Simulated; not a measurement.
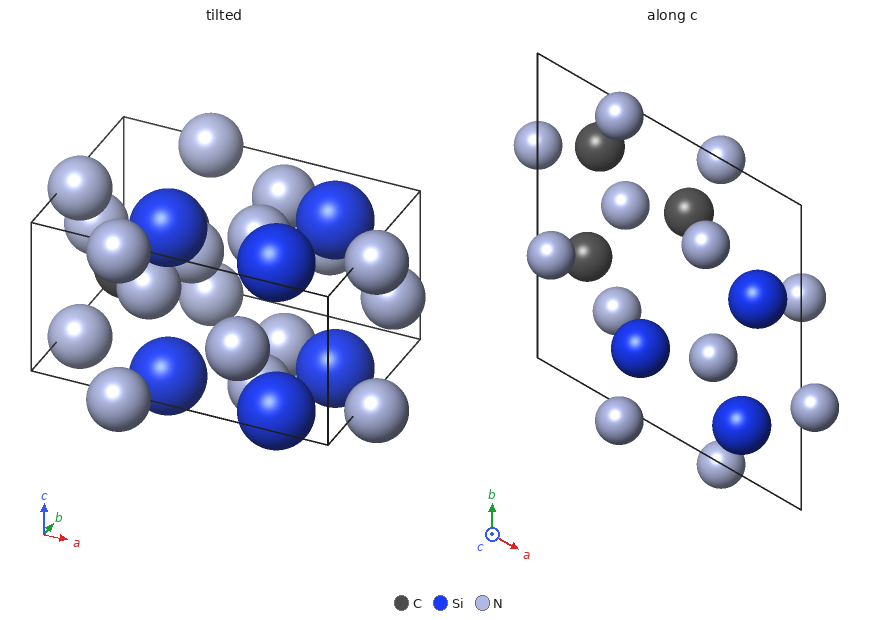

The image is a spheres-only drawing of a crystal, viewed slightly off an axis and along the c axis. The conventional unit cell is outlined; an atom on or near a face, edge or corner is repeated at each equivalent position.

Si₃C₃N₈, space group P-6 (No. 174), a = 7.042 Å, b = 7.042 Å, c = 2.668 Å, α = 90.00°, β = 90.00°, γ = 120.00°. The initial geometry was a structure type filled with these elements by a generator (whether the compound takes this form wasn't checked). Earlier steps of the study may have refined or changed the cell and positions. A calculation with the program used it as input.

This one geometry was computed with an electronic-structure code (DFT, plane waves, PAW) at four levels of theory: r2SCAN, PBE0, PBE and HSE06. It was relaxed beforehand with r2SCAN.

Question: Which level gives the highest pressure at this volume, and what does that say about its equilibrium volume?

Answer: Highest: PBE (5.7 GPa), which points to the largest equilibrium volume. Lowest, with the smallest volume: PBE0 (-3.2 GPa) and HSE06 (-3.1 GPa). Levels within 0.5 GPa of each other can't be told apart.

Question: How does the band gap change with the level of theory?

Answer: PBE: a gap of 2.29 eV, indirect; r2SCAN: a gap of 2.67 eV, indirect; HSE06: a gap of 3.78 eV, indirect; PBE0: a gap of 4.55 eV, indirect.

Question: Collect the results in a table.

Answer:
| level | cutoff (eV) | k-mesh of the run's cell | gap (eV) | pressure (GPa) |
| --- | --- | --- | --- | --- |
| r2SCAN | 500 | 6×6×10 | 2.67 | 0.0 |
| PBE0 | 420 | 3×3×6 | 4.55 | -3.2 |
| PBE | 420 | 6×6×10 | 2.29 | 5.7 |
| HSE06 | 420 | 3×3×6 | 3.78 | -3.1 |

Gaps are taken on the k-mesh, the band path or extra points of each run.

Wall-clock times with 14 atoms in the input: PBE band structure, 3.4 s; r2SCAN single point, 5.6 s; HSE06 single point, 36 s; PBE0 single point, 57 s. They ran on one NVIDIA H100 GPU, with 2 threads of AMD EPYC 7R13 (Zen 3). Each time covers all that its run computed. The hosts were shared with other jobs. The program was a development build.
